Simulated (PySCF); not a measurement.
**Run report: BSiH$_{5}$, geometry relaxation**

- system: BSiH$_{5}$ (boranylsilane), SMILES B[SiH3]
- method: PBE0-D3(BJ)/def2-SVP geometry optimisation, gas phase (PySCF 2.14.0)

It belongs to a series of runs on one base structure; here: H on Si replaced by BH2.

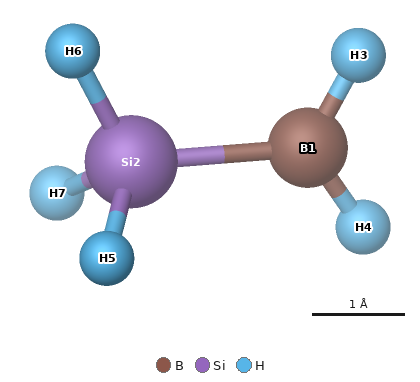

Fig. 1: The starting structure (ball-and-stick view, seen at a tilt; atoms are numbered from 1 in the order of the input).

**Key numbers**

| quantity | value |
| --- | --- |
| outcome | converged |
| total energy | −317.013707 hartree |
| dipole moment | 0.43 D |
| point group | Cs |
| hardware | 1 CPU thread, shared host |
| wall time | 11 s |
| peak memory | 0.28 GiB |

**Input**
```
{"job": {"xc": "PBE0", "basis": "def2-SVP", "d3": "d3bj", "grid": 1, "shake": 0.01, "kind": "geom"}, "charge": 0, "multiplicity": 1}
B      1.212700    -0.140850     0.002890
Si    -0.758540     0.085380    -0.009620
H      1.899490     0.793290    -0.114770
H      1.720260    -1.168210     0.105960
H     -1.386770    -0.404390     1.220410
H     -1.257380     1.469540    -0.161860
H     -1.395800    -0.663860    -1.092950
```

The first line tells a small driver script what to run in PySCF; the rest is the geometry in Å.

Command:
```bash
OMP_NUM_THREADS=1 python <driver script> task.json out
```

**What the program printed**
```
step   0  E = -317.00899330  max force = 0.027705
step   1  E = -317.01357653  max force = 0.002706
step   2  E = -317.01367340  max force = 0.001019
step   3  E = -317.01369953  max force = 0.000566
step   4  E = -317.01370676  max force = 0.000318
optimisation converged
```

**Trajectory as extended XYZ (Å, eV, eV/Å), 5 frames, from step=0 to step=4**
```
7
Properties=species:S:1:pos:R:3:forces:R:3 step=0 energy=-8626.25409
B     1.2127   -0.1409    0.0029   -0.8769   0.5781  -0.0885
Si   -0.7585    0.0854   -0.0096   -0.2235   0.3653   0.0121
H     1.8995    0.7933   -0.1148    0.7265   0.8738  -0.0934
H     1.7203   -1.1682    0.1060    0.6112  -1.4246   0.1633
H    -1.3868   -0.4044    1.2204   -0.1409  -0.3217   0.6361
H    -1.2574    1.4695   -0.1619    0.0685   0.4025  -0.0462
H    -1.3958   -0.6639   -1.0930   -0.1649  -0.4733  -0.5834
7
Properties=species:S:1:pos:R:3:forces:R:3 step=1 energy=-8626.37881
B     1.2491   -0.1149    0.0099    0.1392  -0.0793  -0.0028
Si   -0.7565    0.0581    0.0132   -0.0618  -0.0588  -0.0048
H     1.9688    0.8494   -0.1123    0.0105  -0.0249   0.0062
H     1.7867   -1.1981    0.1233   -0.0943   0.1006  -0.0039
H    -1.3158   -0.5001    1.2932    0.0282   0.0341  -0.0619
H    -1.2242    1.4717   -0.1352   -0.0504  -0.0294   0.0041
H    -1.3287   -0.7578   -1.1151    0.0287   0.0577   0.0630
7
Properties=species:S:1:pos:R:3:forces:R:3 step=2 energy=-8626.38144
B     1.2528   -0.1082    0.0080    0.0524  -0.0153   0.0017
Si   -0.7568    0.0614    0.0122    0.0213   0.0195  -0.0080
H     1.9936    0.8396   -0.1112   -0.0235   0.0063  -0.0006
H     1.7710   -1.1952    0.1245   -0.0401  -0.0071   0.0031
H    -1.3089   -0.5003    1.2888    0.0110   0.0003   0.0041
H    -1.2477    1.4665   -0.1341   -0.0281  -0.0070   0.0021
H    -1.3245   -0.7555   -1.1112    0.0071   0.0032  -0.0024
7
Properties=species:S:1:pos:R:3:forces:R:3 step=3 energy=-8626.38215
B     1.2546   -0.1073    0.0074    0.0044   0.0267  -0.0008
Si   -0.7546    0.0660    0.0109    0.0211   0.0197  -0.0035
H     1.9996    0.8366   -0.1110   -0.0066   0.0046  -0.0015
H     1.7599   -1.1985    0.1262   -0.0106  -0.0291   0.0036
H    -1.2995   -0.5000    1.2877   -0.0010  -0.0088   0.0187
H    -1.2626    1.4653   -0.1333   -0.0034  -0.0007   0.0011
H    -1.3180   -0.7537   -1.1110   -0.0039  -0.0123  -0.0177
7
Properties=species:S:1:pos:R:3:forces:R:3 step=4 energy=-8626.38235
B     1.2549   -0.1049    0.0070   -0.0011   0.0159  -0.0010
Si   -0.7534    0.0687    0.0103    0.0012   0.0060  -0.0004
H     2.0047    0.8350   -0.1111   -0.0032   0.0019  -0.0009
H     1.7506   -1.2008    0.1272    0.0004  -0.0163   0.0018
H    -1.2934   -0.5009    1.2886    0.0000  -0.0040   0.0044
H    -1.2700    1.4649   -0.1325    0.0030   0.0013   0.0005
H    -1.3140   -0.7537   -1.1123   -0.0003  -0.0048  -0.0044
```

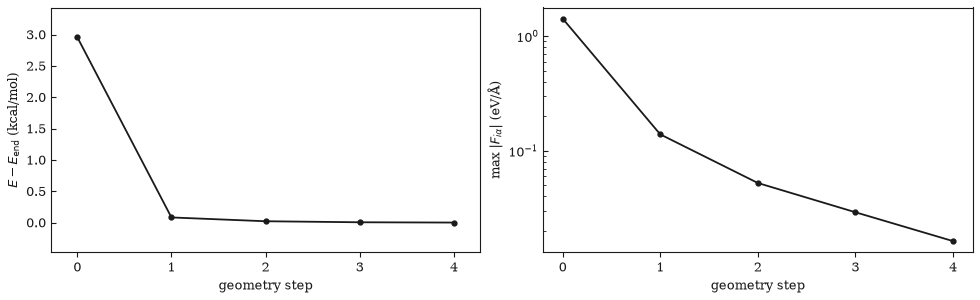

Fig. 2: Progress of the relaxation, step by step (steps are counted from 0).

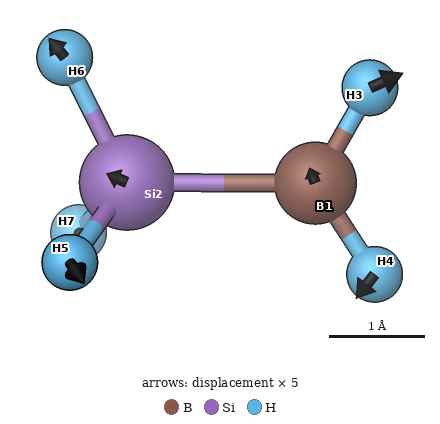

Fig. 3: The starting structure with the displacements as black arrows, magnified 5 times (ball-and-stick view, seen at a tilt). The two geometries are laid on each other by the best rigid fit. Over 4 geometry steps the energy falls by 2.96 kcal/mol. Largest force component: 1.4 eV/Å at the start, 0.016 eV/Å at the end. H3 moves most after the best rigid fit: 0.078 Å. Largest moves by element: H 0.078 Å, Si 0.048 Å, B 0.035 Å. Among the contacts that change: B1–H4 1.151 → 1.209 Å, B1–H3 1.165 → 1.208 Å, Si2–H7 1.463 → 1.500 Å, Si2–H5 1.465 → 1.500 Å. Among the angles that change: Si2–B1–H3 119.6° → 123.5°, Si2–B1–H4 122.7° → 119.1°, H5–Si2–H6 104.7° → 108.2°. (Atoms are counted from 1 in the order of the input.)

Hardware used: one thread of Intel Xeon at 2.5 GHz. The machine was shared with other jobs.
